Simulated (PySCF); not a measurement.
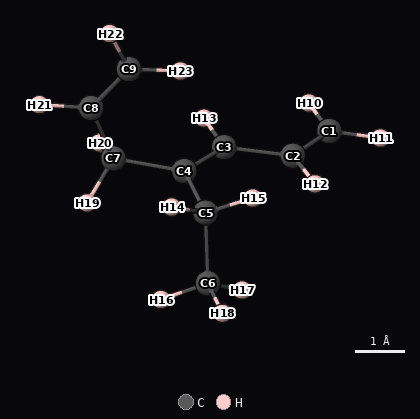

Fig. 1: The structure as given in the input (ball-and-stick view, seen at a tilt; atoms are numbered from 1 in the order of the input). Bond lengths as drawn: C–C 1.32 to 1.53 Å and C–H 1.08 to 1.09 Å.

**Two runs on C$_{9}$H$_{14}$**

System: C$_{9}$H$_{14}$.
Method of run 1: GIAO HCTH407/6-31G* NMR shielding, non-relativistic, gas phase (PySCF 2.14.0).

The geometry comes from this level: GFN2-xTB. Text and figures count atoms from 1; the logs count them from 0 in places.

**The input, run 1**
```
{"job": {"xc": "HCTH407", "basis": "6-31G*", "kind": "nmr", "pop": false}, "charge": 0, "multiplicity": 1}
C      3.513331     0.112357     0.118848
C      2.242902    -0.182267     0.380038
C      1.147484     0.223733    -0.468762
C     -0.149264    -0.048084    -0.281390
C     -0.684236    -0.860226     0.865533
C     -0.653695    -2.355062     0.536402
C     -1.187430     0.436100    -1.252749
C     -1.955212     1.631886    -0.759910
C     -1.633739     2.369373     0.285542
H      3.793655     0.677370    -0.755368
H      4.316924    -0.200348     0.763384
H      2.002657    -0.756233     1.264214
H      1.434196     0.806484    -1.336334
H     -1.713729    -0.556658     1.066894
H     -0.101615    -0.681665     1.770398
H     -1.245013    -2.564012    -0.352622
H      0.367374    -2.679986     0.349807
H     -1.059278    -2.934741     1.362738
H     -1.901941    -0.368666    -1.454468
H     -0.721766     0.702752    -2.206855
H     -2.827340     1.879368    -1.352873
H     -2.221337     3.222770     0.579021
H     -0.767680     2.152737     0.888589
```

The first line tells a small driver script what to run in PySCF; the rest is the geometry in Å.

Launched with:
```bash
OMP_NUM_THREADS=1 python <driver script> task.json out
```

Hardware: 1 CPU thread, shared host.

**Output (run 1)**
```
coarse grid: 18456 points
cycle   1  E = -351.2645498910  dE =  6.952e-01  |g| = 7.107e-01  |ddm| = 4.344e+00
cycle   2  E = -351.1622147589  dE =  1.023e-01  |g| = 9.303e-01  |ddm| = 2.175e+00
cycle   3  E = -351.4122473792  dE = -2.500e-01  |g| = 9.492e-02  |ddm| = 1.337e+00
cycle   4  E = -351.4135578774  dE = -1.310e-03  |g| = 6.752e-02  |ddm| = 1.601e-01
cycle   5  E = -351.4147981159  dE = -1.240e-03  |g| = 1.166e-02  |ddm| = 6.829e-02
cycle   6  E = -351.4148162697  dE = -1.815e-05  |g| = 8.340e-03  |ddm| = 1.996e-02
cycle   7  E = -351.4148341564  dE = -1.789e-05  |g| = 2.744e-03  |ddm| = 1.095e-02
cycle   8  E = -351.4148363088  dE = -2.152e-06  |g| = 4.391e-04  |ddm| = 3.368e-03
final grid: 176080 points
cycle   9  E = -351.3108816045  dE = -1.265e-04  |g| = 8.099e-03  |ddm| = 6.189e-02
cycle  10  E = -351.3108684196  dE =  1.318e-05  |g| = 1.055e-02  |ddm| = 2.177e-02
cycle  11  E = -351.3108987683  dE = -3.035e-05  |g| = 2.222e-03  |ddm| = 1.329e-02
cycle  12  E = -351.3109000584  dE = -1.290e-06  |g| = 7.140e-04  |ddm| = 3.047e-03
cycle  13  E = -351.3109002025  dE = -1.441e-07  |g| = 1.837e-04  |ddm| = 9.585e-04
cycle  14  E = -351.3109002105  dE = -7.980e-09  |g| = 6.781e-05  |ddm| = 2.202e-04
cycle  15  E = -351.3109002117  dE = -1.225e-09  |g| = 2.006e-05  |ddm| = 8.279e-05
cycle  16  E = -351.3109002118  dE = -1.064e-10  |g| = 3.304e-06  |ddm| = 2.399e-05
converged SCF energy = -351.3109002118

GIAO shielding tensors (ppm)
atom      isotropic    diamagn.    paramagn.     s11        s22        s33       span
  0 C       84.581     256.585    -172.004      0.735     88.139    164.870    164.134
  1 C       71.183     255.833    -184.649    -26.361     70.112    169.799    196.160
  2 C       71.046     257.185    -186.139    -10.940     86.344    137.734    148.673
  3 C       59.091     251.883    -192.793    -28.294     45.599    159.966    188.260
  4 C      163.758     251.329     -87.571    152.798    164.490    173.985     21.187
  5 C      174.263     248.177     -73.914    160.481    172.050    190.259     29.779
  6 C      148.844     252.576    -103.732    133.413    148.064    165.055     31.642
  7 C       66.057     249.326    -183.269    -31.495     68.142    161.523    193.018
  8 C       86.153     258.286    -172.133     -5.579     88.449    175.587    181.166
  9 H       27.418      32.142      -4.724     24.837     26.421     30.997      6.160
 10 H       27.398      29.494      -2.096     25.268     26.368     30.559      5.292
 11 H       25.761      33.928      -8.167     22.393     23.935     30.954      8.561
 12 H       26.585      35.006      -8.421     24.106     24.665     30.985      6.879
 13 H       30.273      33.823      -3.550     25.866     30.930     34.024      8.157
 14 H       29.689      34.416      -4.728     26.726     28.686     33.654      6.928
 15 H       31.338      31.157       0.181     26.971     30.828     36.213      9.242
 16 H       31.374      31.265       0.108     26.995     31.065     36.061      9.066
 17 H       31.263      30.056       1.207     27.403     28.394     37.992     10.588
 18 H       29.347      32.414      -3.067     25.557     29.970     32.513      6.957
 19 H       29.566      32.232      -2.666     26.027     29.050     33.620      7.593
 20 H       26.331      27.718      -1.387     24.940     25.930     28.123      3.183
 21 H       27.319      28.191      -0.873     25.310     26.675     29.971      4.661
 22 H       27.409      35.133      -7.724     24.948     25.788     31.491      6.543
```

Run 2 used a changed input.

**The two runs side by side**

```csv
quantity,run 1,run 2
outcome,converged,converged
total energy (hartree),−351.310900,−357.567224
HOMO (eV),−5.18,−5.06
LUMO (eV),−1.30,−1.19
dipole moment (D),0.67,0.59
shielding of C1 (ppm),84.6,91.4
shielding of C2 (ppm),71.2,78.5
shielding of C3 (ppm),71.0,77.1
shielding of C4 (ppm),59.1,66.8
shielding of C5 (ppm),163.8,167.5
shielding of C8 (ppm),66.1,73.6
shielding of C9 (ppm),86.2,93.0
SCF iterations,16,15
basis functions,154,154
wall time (shared host),32 s,31 s
```

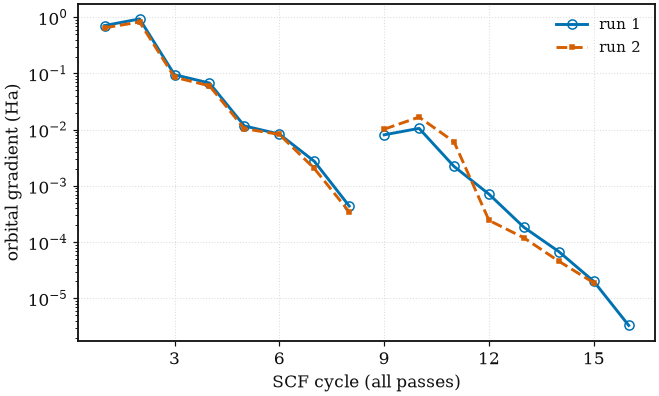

Fig. 2: Convergence of the two runs: orbital gradient against the SCF cycle. A break in a curve parts two SCF passes (coarse and final grid). Run 1 takes 16 cycles in all, and run 2 takes 15.

Which change of the input explains these differences?

The change (lines with − go, lines with + come):
```diff
-"xc": "HCTH407"
+"xc": "KT2"
```

The total energies belong to different methods, so their difference says nothing on which is more stable or more accurate. The HOMO goes from −5.18 to −5.06 eV. The LUMO goes from −1.30 to −1.19 eV. The dipole moment goes from 0.67 to 0.59 D. Of all shieldings, the largest change is that of C4, by +7.7 ppm. The functional changes from HCTH407 to KT2. The SCF takes 15 iterations against 16.

**Output (run 2)**
```
coarse grid: 18456 points
cycle   1  E = -357.6055112064  dE =  7.830e-01  |g| = 6.480e-01  |ddm| = 4.295e+00
cycle   2  E = -357.5351986261  dE =  7.031e-02  |g| = 8.204e-01  |ddm| = 1.838e+00
cycle   3  E = -357.7282069411  dE = -1.930e-01  |g| = 8.553e-02  |ddm| = 1.120e+00
cycle   4  E = -357.7293119754  dE = -1.105e-03  |g| = 6.029e-02  |ddm| = 1.556e-01
cycle   5  E = -357.7303333783  dE = -1.021e-03  |g| = 1.041e-02  |ddm| = 6.481e-02
cycle   6  E = -357.7303449582  dE = -1.158e-05  |g| = 8.245e-03  |ddm| = 2.040e-02
cycle   7  E = -357.7303641779  dE = -1.922e-05  |g| = 2.043e-03  |ddm| = 1.076e-02
cycle   8  E = -357.7303653614  dE = -1.183e-06  |g| = 3.460e-04  |ddm| = 2.583e-03
final grid: 176080 points
cycle   9  E = -357.5671947403  dE = -1.692e-04  |g| = 1.020e-02  |ddm| = 6.622e-02
cycle  10  E = -357.5671413573  dE =  5.338e-05  |g| = 1.674e-02  |ddm| = 3.198e-02
cycle  11  E = -357.5672126467  dE = -7.129e-05  |g| = 6.090e-03  |ddm| = 2.468e-02
cycle  12  E = -357.5672242612  dE = -1.161e-05  |g| = 2.440e-04  |ddm| = 6.948e-03
cycle  13  E = -357.5672242735  dE = -1.229e-08  |g| = 1.194e-04  |ddm| = 4.195e-04
cycle  14  E = -357.5672242769  dE = -3.462e-09  |g| = 4.579e-05  |ddm| = 1.905e-04
cycle  15  E = -357.5672242774  dE = -5.087e-10  |g| = 1.891e-05  |ddm| = 5.985e-05
converged SCF energy = -357.5672242774

GIAO shielding tensors (ppm)
atom      isotropic    diamagn.    paramagn.     s11        s22        s33       span
  0 C       91.357     257.593    -166.236     11.104     95.518    167.449    156.345
  1 C       78.531     257.103    -178.573    -14.408     77.987    172.013    186.422
  2 C       77.050     257.845    -180.795     -1.155     93.381    138.925    140.080
  3 C       66.797     251.606    -184.809    -16.420     54.780    162.031    178.452
  4 C      167.492     252.762     -85.270    156.779    168.138    177.558     20.779
  5 C      177.358     249.150     -71.792    162.679    176.032    193.362     30.683
  6 C      152.057     254.230    -102.173    136.073    151.569    168.530     32.457
  7 C       73.590     250.276    -176.687    -19.612     75.839    164.542    184.154
  8 C       92.962     259.283    -166.321      5.138     95.031    178.717    173.579
  9 H       27.446      32.083      -4.636     24.998     26.302     31.039      6.041
 10 H       27.458      29.467      -2.009     25.372     26.247     30.754      5.381
 11 H       25.797      34.007      -8.210     22.958     23.744     30.689      7.731
 12 H       26.663      34.891      -8.229     24.427     24.788     30.774      6.347
 13 H       30.180      33.911      -3.732     25.603     30.909     34.027      8.424
 14 H       29.583      34.518      -4.935     26.491     28.650     33.606      7.115
 15 H       31.289      31.224       0.066     26.881     30.775     36.212      9.332
 16 H       31.351      31.351       0.000     26.877     31.067     36.110      9.233
 17 H       31.192      30.089       1.103     27.230     28.268     38.079     10.848
 18 H       29.235      32.559      -3.325     25.353     29.842     32.509      7.156
 19 H       29.509      32.332      -2.823     25.894     28.961     33.673      7.778
 20 H       26.399      27.727      -1.327     24.806     26.512     27.880      3.074
 21 H       27.359      28.182      -0.823     25.270     26.525     30.283      5.013
 22 H       27.396      35.210      -7.814     25.365     25.584     31.237      5.872
```

Hardware for the timed runs behind this: one thread of Arm Neoverse V2. The machines were shared with other jobs.
